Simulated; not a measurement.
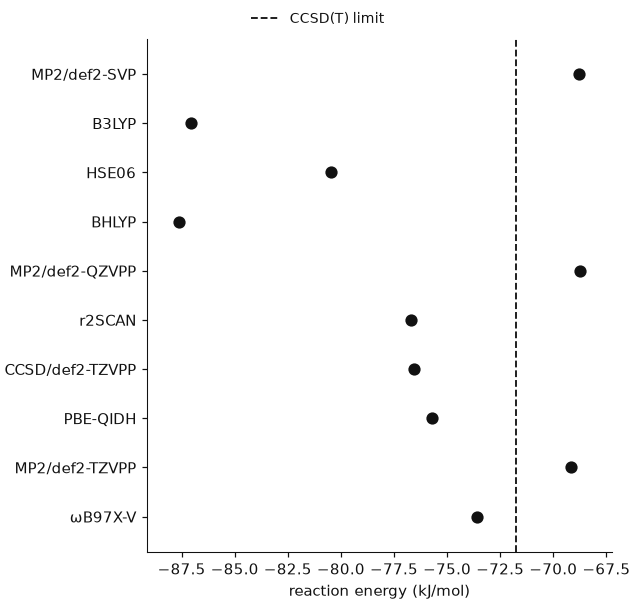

Electronic reaction energy of C₃H₇BF₂ (CC(C)B(F)F) + H₂ ([H][H]) → C₂H₅BF₂ (CCB(F)F) + CH₄ (C) (SMILES in brackets) at several levels (functionals in def2-TZVPP unless a basis is named), isolated molecules at PBE0-D4 triple-zeta geometries, minima by their frequencies, no zero-point or thermal terms. The line is frozen-core CCSD(T) at the basis limit (MP2 extrapolated from triple and quadruple zeta, plus CCSD(T) less MP2 in a smaller set). PBE-QIDH holds a correlation term that converges slowly with the basis, so part of the distance to the limit is basis error. No dispersion term is added to B3LYP, HSE06, BHLYP, r2SCAN and PBE-QIDH. The distance of MP2/def2-SVP, MP2/def2-QZVPP, CCSD/def2-TZVPP and MP2/def2-TZVPP to the limit includes basis error.

What do zero-point energy and temperature add?

Answer. Zero-point change 16.6 kJ/mol; at 298.15 K and 1 bar the CCSD(T) limit plus thermal terms gives an enthalpy of reaction of −57.2 and a free energy of −64.1 kJ/mol (harmonic PBE0-D4 modes, ideal gas).

What range do the values span, the line included?

Answer. From −87.6 kJ/mol (BHLYP) to −68.7 kJ/mol (MP2/def2-QZVPP).

Note: one conformer of each flexible molecule.
